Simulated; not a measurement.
**Run report: GeHCl3, molecular dynamics (part 1 of 5)**

GeHCl3, computed with RKS PBE/def2-SVP.

It belongs to a series of runs on one base structure; here: dynamics from the start. Figures and captions count atoms from 1; the log counts them from 0 in places.

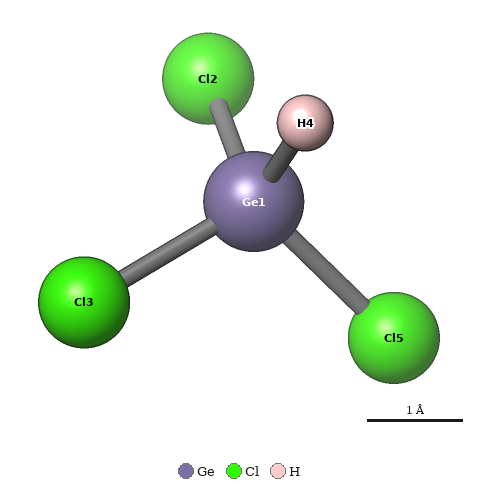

Figure 1. The input geometry (ball-and-stick view, seen at a tilt; atoms are numbered from 1 in the order of the input). Sticks mark near contacts. Bond lengths as drawn: Cl–Ge 2.16 Å and Ge–H 1.54 Å.

Input file
```yaml
crystal:
  periodic: [false, false, false]
  atoms:
    - { symbol: Ge, position_ang: [-0.002958, 0.005901, -0.002049] }
    - { symbol: Cl, position_ang: [0.012498, -0.021342, 2.155872] }
    - { symbol: Cl, position_ang: [2.036909, -0.021385, -0.70616] }
    - { symbol: H, position_ang: [-0.729409, 1.264358, -0.515893] }
    - { symbol: Cl, position_ang: [-0.99914, -1.774232, -0.70657] }
basis:
  gaussian: { orbitals: def2-SVP }
hamiltonian:
  xc: pbe
md:
  timestep: 0.5
  n_steps: 150
  ensemble: nve
  temperature: 1000.0
  initial_velocities: maxwell_boltzmann
  seed: 910423
```

Hardware: 1 thread of Arm Neoverse V2, 24 GiB of memory available, shared host.

Command:
```bash
dft run input.yaml --threads 1 --pin off --max-ram 2048MiB --backend cpu --events-out ev --progress --plain --runs-dir out
```

Output
```
Engine: dft, aarch64-unknown-linux-gnu
Functional definition: PBE
  parameter kappa = 0.804
  parameter beta = 0.06672455060314922
  exchange = pbe_x(kappa = kappa, mu = beta*pi^2/3)
  correlation = pbe_c(beta = beta)
994 factors; their error is unknown
mean field evaluation 1: about -94062.0086 eV, gradient 2.6e1 eV
mean field evaluation 2: about -94060.5804 eV, gradient 3.9e1 eV
mean field evaluation 4: about -94063.0582 eV, gradient 9.7e-1 eV
mean field evaluation 8: about -94062.9948 eV, gradient 5.0e-2 eV
mean field -94062.99483093 eV, -3456.7513018488 hartree, gradient 2.0e-5 eV, S^2 0.000000; 0 other end points of the search recorded, 0 dependent functions left out
the calculation of the forces begins
reference -94062.99485845 eV, -3456.7513028600 hartree; 42, 42 occupied and 49, 49 virtual orbitals, 994 factors
md step     0: t =     0.00 fs  T =  1000.0 K  F+E_penalty+E_count = -94062.99483093 eV  E_kin = 0.387780 eV  conserved = -94062.60705093 eV  (23 SCF iters)
these checks for a lower state are left out or cut short: starts, cluster_reference, orbital_swaps, neighbouring_geometries, increment
994 factors; their error is unknown
mean field evaluation 16: about -94063.0593 eV, gradient 5.0e-1 eV
mean field -94062.99416297 eV, -3456.7512773019 hartree, gradient 1.5e-5 eV, S^2 0.000000; 0 other end points of the search recorded, 0 dependent functions left out
the calculation of the forces begins
reference -94062.99419048 eV, -3456.7512783127 hartree; 42, 42 occupied and 49, 49 virtual orbitals, 994 factors
md step     1: t =     0.50 fs  T =   998.3 K  F+E_penalty+E_count = -94062.99416297 eV  E_kin = 0.387113 eV  conserved = -94062.60704997 eV  (25 SCF iters)
[... from here on the SCF iterations and repeated set-up lines of each step are left out, up to the last step ...]
md step     2: t =     1.00 fs  T =   993.1 K  F+E_penalty+E_count = -94062.99216974 eV  E_kin = 0.385123 eV  conserved = -94062.60704722 eV  (25 SCF iters)
md step     3: t =     1.50 fs  T =   984.7 K  F+E_penalty+E_count = -94062.98889558 eV  E_kin = 0.381852 eV  conserved = -94062.60704324 eV  (25 SCF iters)
md step     4: t =     2.00 fs  T =   973.1 K  F+E_penalty+E_count = -94062.98440538 eV  E_kin = 0.377367 eV  conserved = -94062.60703866 eV  (25 SCF iters)
md step     5: t =     2.50 fs  T =   958.6 K  F+E_penalty+E_count = -94062.97877434 eV  E_kin = 0.371740 eV  conserved = -94062.60703390 eV  (25 SCF iters)
md step     6: t =     3.00 fs  T =   941.4 K  F+E_penalty+E_count = -94062.97207919 eV  E_kin = 0.365049 eV  conserved = -94062.60702990 eV  (25 SCF iters)
md step     7: t =     3.50 fs  T =   921.6 K  F+E_penalty+E_count = -94062.96438944 eV  E_kin = 0.357363 eV  conserved = -94062.60702661 eV  (25 SCF iters)
md step     8: t =     4.00 fs  T =   899.3 K  F+E_penalty+E_count = -94062.95576472 eV  E_kin = 0.348741 eV  conserved = -94062.60702400 eV  (25 SCF iters)
md step     9: t =     4.50 fs  T =   874.8 K  F+E_penalty+E_count = -94062.94625524 eV  E_kin = 0.339234 eV  conserved = -94062.60702174 eV  (25 SCF iters)
md step    10: t =     5.00 fs  T =   848.1 K  F+E_penalty+E_count = -94062.93590646 eV  E_kin = 0.328887 eV  conserved = -94062.60701933 eV  (25 SCF iters)
md step    11: t =     5.50 fs  T =   819.4 K  F+E_penalty+E_count = -94062.92476656 eV  E_kin = 0.317750 eV  conserved = -94062.60701621 eV  (25 SCF iters)
md step    12: t =     6.00 fs  T =   788.8 K  F+E_penalty+E_count = -94062.91289486 eV  E_kin = 0.305883 eV  conserved = -94062.60701179 eV  (25 SCF iters)
md step    13: t =     6.50 fs  T =   756.5 K  F+E_penalty+E_count = -94062.90036980 eV  E_kin = 0.293364 eV  conserved = -94062.60700589 eV  (25 SCF iters)
md step    14: t =     7.00 fs  T =   722.8 K  F+E_penalty+E_count = -94062.88729358 eV  E_kin = 0.280295 eV  conserved = -94062.60699819 eV  (25 SCF iters)
md step    15: t =     7.50 fs  T =   688.0 K  F+E_penalty+E_count = -94062.87379472 eV  E_kin = 0.266806 eV  conserved = -94062.60698904 eV  (25 SCF iters)
md step    16: t =     8.00 fs  T =   652.6 K  F+E_penalty+E_count = -94062.86002546 eV  E_kin = 0.253047 eV  conserved = -94062.60697865 eV  (25 SCF iters)
md step    17: t =     8.50 fs  T =   616.8 K  F+E_penalty+E_count = -94062.84615667 eV  E_kin = 0.239189 eV  conserved = -94062.60696737 eV  (25 SCF iters)
md step    18: t =     9.00 fs  T =   581.3 K  F+E_penalty+E_count = -94062.83237054 eV  E_kin = 0.225415 eV  conserved = -94062.60695602 eV  (24 SCF iters)
md step    19: t =     9.50 fs  T =   546.5 K  F+E_penalty+E_count = -94062.81885068 eV  E_kin = 0.211905 eV  conserved = -94062.60694519 eV  (25 SCF iters)
md step    20: t =    10.00 fs  T =   512.8 K  F+E_penalty+E_count = -94062.80577296 eV  E_kin = 0.198838 eV  conserved = -94062.60693532 eV  (25 SCF iters)
md step    21: t =    10.50 fs  T =   480.6 K  F+E_penalty+E_count = -94062.79329746 eV  E_kin = 0.186370 eV  conserved = -94062.60692705 eV  (25 SCF iters)
md step    22: t =    11.00 fs  T =   450.4 K  F+E_penalty+E_count = -94062.78156111 eV  E_kin = 0.174641 eV  conserved = -94062.60692023 eV  (25 SCF iters)
md step    23: t =    11.50 fs  T =   422.3 K  F+E_penalty+E_count = -94062.77067486 eV  E_kin = 0.163760 eV  conserved = -94062.60691512 eV  (25 SCF iters)
md step    24: t =    12.00 fs  T =   396.6 K  F+E_penalty+E_count = -94062.76072195 eV  E_kin = 0.153810 eV  conserved = -94062.60691162 eV  (25 SCF iters)
md step    25: t =    12.50 fs  T =   373.5 K  F+E_penalty+E_count = -94062.75175997 eV  E_kin = 0.144850 eV  conserved = -94062.60690963 eV  (25 SCF iters)
md step    26: t =    13.00 fs  T =   353.1 K  F+E_penalty+E_count = -94062.74382454 eV  E_kin = 0.136916 eV  conserved = -94062.60690842 eV  (25 SCF iters)
md step    27: t =    13.50 fs  T =   335.3 K  F+E_penalty+E_count = -94062.73693651 eV  E_kin = 0.130029 eV  conserved = -94062.60690773 eV  (25 SCF iters)
md step    28: t =    14.00 fs  T =   320.3 K  F+E_penalty+E_count = -94062.73110832 eV  E_kin = 0.124201 eV  conserved = -94062.60690710 eV  (21 SCF iters)
md step    29: t =    14.50 fs  T =   308.0 K  F+E_penalty+E_count = -94062.72635097 eV  E_kin = 0.119445 eV  conserved = -94062.60690622 eV  (21 SCF iters)
md step    30: t =    15.00 fs  T =   298.6 K  F+E_penalty+E_count = -94062.72267918 eV  E_kin = 0.115774 eV  conserved = -94062.60690491 eV  (25 SCF iters)
md step    31: t =    15.50 fs  T =   291.9 K  F+E_penalty+E_count = -94062.72011390 eV  E_kin = 0.113211 eV  conserved = -94062.60690325 eV  (25 SCF iters)
md step    32: t =    16.00 fs  T =   288.3 K  F+E_penalty+E_count = -94062.71868120 eV  E_kin = 0.111780 eV  conserved = -94062.60690154 eV  (25 SCF iters)
md step    33: t =    16.50 fs  T =   287.6 K  F+E_penalty+E_count = -94062.71840736 eV  E_kin = 0.111507 eV  conserved = -94062.60690029 eV  (25 SCF iters)
md step    34: t =    17.00 fs  T =   289.9 K  F+E_penalty+E_count = -94062.71931081 eV  E_kin = 0.112411 eV  conserved = -94062.60690005 eV  (25 SCF iters)
md step    35: t =    17.50 fs  T =   295.2 K  F+E_penalty+E_count = -94062.72139243 eV  E_kin = 0.114491 eV  conserved = -94062.60690167 eV  (25 SCF iters)
md step    36: t =    18.00 fs  T =   303.6 K  F+E_penalty+E_count = -94062.72462506 eV  E_kin = 0.117719 eV  conserved = -94062.60690557 eV  (25 SCF iters)
md step    37: t =    18.50 fs  T =   314.7 K  F+E_penalty+E_count = -94062.72894615 eV  E_kin = 0.122034 eV  conserved = -94062.60691198 eV  (24 SCF iters)
md step    38: t =    19.00 fs  T =   328.4 K  F+E_penalty+E_count = -94062.73425414 eV  E_kin = 0.127333 eV  conserved = -94062.60692082 eV  (24 SCF iters)
md step    39: t =    19.50 fs  T =   344.2 K  F+E_penalty+E_count = -94062.74041029 eV  E_kin = 0.133479 eV  conserved = -94062.60693163 eV  (25 SCF iters)
md step    40: t =    20.00 fs  T =   361.8 K  F+E_penalty+E_count = -94062.74724608 eV  E_kin = 0.140302 eV  conserved = -94062.60694363 eV  (25 SCF iters)
md step    41: t =    20.50 fs  T =   380.7 K  F+E_penalty+E_count = -94062.75457519 eV  E_kin = 0.147619 eV  conserved = -94062.60695592 eV  (25 SCF iters)
md step    42: t =    21.00 fs  T =   400.3 K  F+E_penalty+E_count = -94062.76220801 eV  E_kin = 0.155240 eV  conserved = -94062.60696752 eV  (25 SCF iters)
md step    43: t =    21.50 fs  T =   420.3 K  F+E_penalty+E_count = -94062.76996647 eV  E_kin = 0.162989 eV  conserved = -94062.60697761 eV  (25 SCF iters)
md step    44: t =    22.00 fs  T =   440.2 K  F+E_penalty+E_count = -94062.77769679 eV  E_kin = 0.170711 eV  conserved = -94062.60698562 eV  (25 SCF iters)
md step    45: t =    22.50 fs  T =   459.8 K  F+E_penalty+E_count = -94062.78527825 eV  E_kin = 0.178287 eV  conserved = -94062.60699131 eV  (25 SCF iters)
md step    46: t =    23.00 fs  T =   478.7 K  F+E_penalty+E_count = -94062.79262708 eV  E_kin = 0.185632 eV  conserved = -94062.60699468 eV  (25 SCF iters)
md step    47: t =    23.50 fs  T =   496.9 K  F+E_penalty+E_count = -94062.79969548 eV  E_kin = 0.192700 eV  conserved = -94062.60699598 eV  (25 SCF iters)
md step    48: t =    24.00 fs  T =   514.4 K  F+E_penalty+E_count = -94062.80646648 eV  E_kin = 0.199471 eV  conserved = -94062.60699592 eV  (25 SCF iters)
md step    49: t =    24.50 fs  T =   531.1 K  F+E_penalty+E_count = -94062.81294488 eV  E_kin = 0.205950 eV  conserved = -94062.60699501 eV  (25 SCF iters)
md step    50: t =    25.00 fs  T =   547.1 K  F+E_penalty+E_count = -94062.81914744 eV  E_kin = 0.212154 eV  conserved = -94062.60699393 eV  (25 SCF iters)
md step    51: t =    25.50 fs  T =   562.4 K  F+E_penalty+E_count = -94062.82509229 eV  E_kin = 0.218099 eV  conserved = -94062.60699325 eV  (25 SCF iters)
md step    52: t =    26.00 fs  T =   577.1 K  F+E_penalty+E_count = -94062.83078959 eV  E_kin = 0.223796 eV  conserved = -94062.60699337 eV  (25 SCF iters)
md step    53: t =    26.50 fs  T =   591.2 K  F+E_penalty+E_count = -94062.83623471 eV  E_kin = 0.229240 eV  conserved = -94062.60699475 eV  (25 SCF iters)
md step    54: t =    27.00 fs  T =   604.5 K  F+E_penalty+E_count = -94062.84140327 eV  E_kin = 0.234406 eV  conserved = -94062.60699713 eV  (25 SCF iters)
md step    55: t =    27.50 fs  T =   617.0 K  F+E_penalty+E_count = -94062.84625138 eV  E_kin = 0.239251 eV  conserved = -94062.60700052 eV  (25 SCF iters)
md step    56: t =    28.00 fs  T =   628.5 K  F+E_penalty+E_count = -94062.85071771 eV  E_kin = 0.243713 eV  conserved = -94062.60700466 eV  (24 SCF iters)
md step    57: t =    28.50 fs  T =   638.8 K  F+E_penalty+E_count = -94062.85472895 eV  E_kin = 0.247720 eV  conserved = -94062.60700857 eV  (24 SCF iters)
md step    58: t =    29.00 fs  T =   647.8 K  F+E_penalty+E_count = -94062.85821006 eV  E_kin = 0.251198 eV  conserved = -94062.60701224 eV  (24 SCF iters)
md step    59: t =    29.50 fs  T =   655.2 K  F+E_penalty+E_count = -94062.86109278 eV  E_kin = 0.254078 eV  conserved = -94062.60701480 eV  (25 SCF iters)
md step    60: t =    30.00 fs  T =   661.0 K  F+E_penalty+E_count = -94062.86332738 eV  E_kin = 0.256312 eV  conserved = -94062.60701551 eV  (25 SCF iters)
md step    61: t =    30.50 fs  T =   665.0 K  F+E_penalty+E_count = -94062.86489294 eV  E_kin = 0.257879 eV  conserved = -94062.60701408 eV  (25 SCF iters)
md step    62: t =    31.00 fs  T =   667.4 K  F+E_penalty+E_count = -94062.86580402 eV  E_kin = 0.258794 eV  conserved = -94062.60701010 eV  (25 SCF iters)
md step    63: t =    31.50 fs  T =   668.2 K  F+E_penalty+E_count = -94062.86611480 eV  E_kin = 0.259111 eV  conserved = -94062.60700381 eV  (25 SCF iters)
md step    64: t =    32.00 fs  T =   667.7 K  F+E_penalty+E_count = -94062.86591674 eV  E_kin = 0.258921 eV  conserved = -94062.60699586 eV  (25 SCF iters)
md step    65: t =    32.50 fs  T =   666.2 K  F+E_penalty+E_count = -94062.86533059 eV  E_kin = 0.258344 eV  conserved = -94062.60698675 eV  (25 SCF iters)
md step    66: t =    33.00 fs  T =   664.1 K  F+E_penalty+E_count = -94062.86449459 eV  E_kin = 0.257517 eV  conserved = -94062.60697764 eV  (25 SCF iters)
md step    67: t =    33.50 fs  T =   661.7 K  F+E_penalty+E_count = -94062.86354734 eV  E_kin = 0.256578 eV  conserved = -94062.60696950 eV  (25 SCF iters)
md step    68: t =    34.00 fs  T =   659.3 K  F+E_penalty+E_count = -94062.86261102 eV  E_kin = 0.255648 eV  conserved = -94062.60696344 eV  (25 SCF iters)
md step    69: t =    34.50 fs  T =   657.1 K  F+E_penalty+E_count = -94062.86177535 eV  E_kin = 0.254815 eV  conserved = -94062.60696013 eV  (25 SCF iters)
md step    70: t =    35.00 fs  T =   655.3 K  F+E_penalty+E_count = -94062.86108682 eV  E_kin = 0.254127 eV  conserved = -94062.60695979 eV  (25 SCF iters)
md step    71: t =    35.50 fs  T =   653.9 K  F+E_penalty+E_count = -94062.86054459 eV  E_kin = 0.253582 eV  conserved = -94062.60696228 eV  (25 SCF iters)
md step    72: t =    36.00 fs  T =   652.8 K  F+E_penalty+E_count = -94062.86010349 eV  E_kin = 0.253137 eV  conserved = -94062.60696695 eV  (25 SCF iters)
md step    73: t =    36.50 fs  T =   651.7 K  F+E_penalty+E_count = -94062.85968390 eV  E_kin = 0.252711 eV  conserved = -94062.60697276 eV  (25 SCF iters)
md step    74: t =    37.00 fs  T =   650.4 K  F+E_penalty+E_count = -94062.85918666 eV  E_kin = 0.252208 eV  conserved = -94062.60697884 eV  (25 SCF iters)
md step    75: t =    37.50 fs  T =   648.6 K  F+E_penalty+E_count = -94062.85850891 eV  E_kin = 0.251525 eV  conserved = -94062.60698418 eV  (25 SCF iters)
md step    76: t =    38.00 fs  T =   646.2 K  F+E_penalty+E_count = -94062.85755963 eV  E_kin = 0.250572 eV  conserved = -94062.60698803 eV  (25 SCF iters)
md step    77: t =    38.50 fs  T =   642.8 K  F+E_penalty+E_count = -94062.85627135 eV  E_kin = 0.249281 eV  conserved = -94062.60698991 eV  (25 SCF iters)
md step    78: t =    39.00 fs  T =   638.6 K  F+E_penalty+E_count = -94062.85460708 eV  E_kin = 0.247617 eV  conserved = -94062.60698990 eV  (24 SCF iters)
md step    79: t =    39.50 fs  T =   633.3 K  F+E_penalty+E_count = -94062.85256109 eV  E_kin = 0.245573 eV  conserved = -94062.60698817 eV  (25 SCF iters)
md step    80: t =    40.00 fs  T =   627.1 K  F+E_penalty+E_count = -94062.85015557 eV  E_kin = 0.243170 eV  conserved = -94062.60698539 eV  (25 SCF iters)
md step    81: t =    40.50 fs  T =   620.1 K  F+E_penalty+E_count = -94062.84743215 eV  E_kin = 0.240450 eV  conserved = -94062.60698184 eV  (24 SCF iters)
md step    82: t =    41.00 fs  T =   612.4 K  F+E_penalty+E_count = -94062.84444309 eV  E_kin = 0.237465 eV  conserved = -94062.60697845 eV  (24 SCF iters)
md step    83: t =    41.50 fs  T =   604.1 K  F+E_penalty+E_count = -94062.84123990 eV  E_kin = 0.234264 eV  conserved = -94062.60697594 eV  (24 SCF iters)
md step    84: t =    42.00 fs  T =   595.4 K  F+E_penalty+E_count = -94062.83786311 eV  E_kin = 0.230889 eV  conserved = -94062.60697426 eV  (24 SCF iters)
md step    85: t =    42.50 fs  T =   586.3 K  F+E_penalty+E_count = -94062.83433597 eV  E_kin = 0.227362 eV  conserved = -94062.60697402 eV  (24 SCF iters)
md step    86: t =    43.00 fs  T =   576.8 K  F+E_penalty+E_count = -94062.83065851 eV  E_kin = 0.223683 eV  conserved = -94062.60697528 eV  (24 SCF iters)
md step    87: t =    43.50 fs  T =   566.9 K  F+E_penalty+E_count = -94062.82680640 eV  E_kin = 0.219828 eV  conserved = -94062.60697790 eV  (24 SCF iters)
md step    88: t =    44.00 fs  T =   556.4 K  F+E_penalty+E_count = -94062.82273289 eV  E_kin = 0.215751 eV  conserved = -94062.60698140 eV  (25 SCF iters)
md step    89: t =    44.50 fs  T =   545.1 K  F+E_penalty+E_count = -94062.81837471 eV  E_kin = 0.211389 eV  conserved = -94062.60698560 eV  (25 SCF iters)
md step    90: t =    45.00 fs  T =   533.0 K  F+E_penalty+E_count = -94062.81365920 eV  E_kin = 0.206669 eV  conserved = -94062.60698980 eV  (25 SCF iters)
md step    91: t =    45.50 fs  T =   519.7 K  F+E_penalty+E_count = -94062.80851441 eV  E_kin = 0.201521 eV  conserved = -94062.60699326 eV  (25 SCF iters)
md step    92: t =    46.00 fs  T =   505.1 K  F+E_penalty+E_count = -94062.80287956 eV  E_kin = 0.195884 eV  conserved = -94062.60699531 eV  (25 SCF iters)
md step    93: t =    46.50 fs  T =   489.2 K  F+E_penalty+E_count = -94062.79671469 eV  E_kin = 0.189719 eV  conserved = -94062.60699562 eV  (25 SCF iters)
md step    94: t =    47.00 fs  T =   472.0 K  F+E_penalty+E_count = -94062.79000774 eV  E_kin = 0.183014 eV  conserved = -94062.60699386 eV  (25 SCF iters)
md step    95: t =    47.50 fs  T =   453.3 K  F+E_penalty+E_count = -94062.78277879 eV  E_kin = 0.175789 eV  conserved = -94062.60699013 eV  (25 SCF iters)
md step    96: t =    48.00 fs  T =   433.5 K  F+E_penalty+E_count = -94062.77507959 eV  E_kin = 0.168095 eV  conserved = -94062.60698472 eV  (25 SCF iters)
md step    97: t =    48.50 fs  T =   412.6 K  F+E_penalty+E_count = -94062.76698895 eV  E_kin = 0.160011 eV  conserved = -94062.60697817 eV  (25 SCF iters)
md step    98: t =    49.00 fs  T =   391.0 K  F+E_penalty+E_count = -94062.75860414 eV  E_kin = 0.151633 eV  conserved = -94062.60697122 eV  (26 SCF iters)
md step    99: t =    49.50 fs  T =   368.9 K  F+E_penalty+E_count = -94062.75002975 eV  E_kin = 0.143065 eV  conserved = -94062.60696461 eV  (25 SCF iters)
md step   100: t =    50.00 fs  T =   346.6 K  F+E_penalty+E_count = -94062.74136574 eV  E_kin = 0.134407 eV  conserved = -94062.60695859 eV  (26 SCF iters)
md step   101: t =    50.50 fs  T =   324.3 K  F+E_penalty+E_count = -94062.73269889 eV  E_kin = 0.125744 eV  conserved = -94062.60695445 eV  (26 SCF iters)
md step   102: t =    51.00 fs  T =   302.1 K  F+E_penalty+E_count = -94062.72409368 eV  E_kin = 0.117142 eV  conserved = -94062.60695177 eV  (26 SCF iters)
```

Run time: the PBE/def2-SVP dynamics run behind this (5 atoms in its input) needed 5.7 min of wall time on one thread of Arm Neoverse V2. The machine was shared with other jobs. The program was a development build.
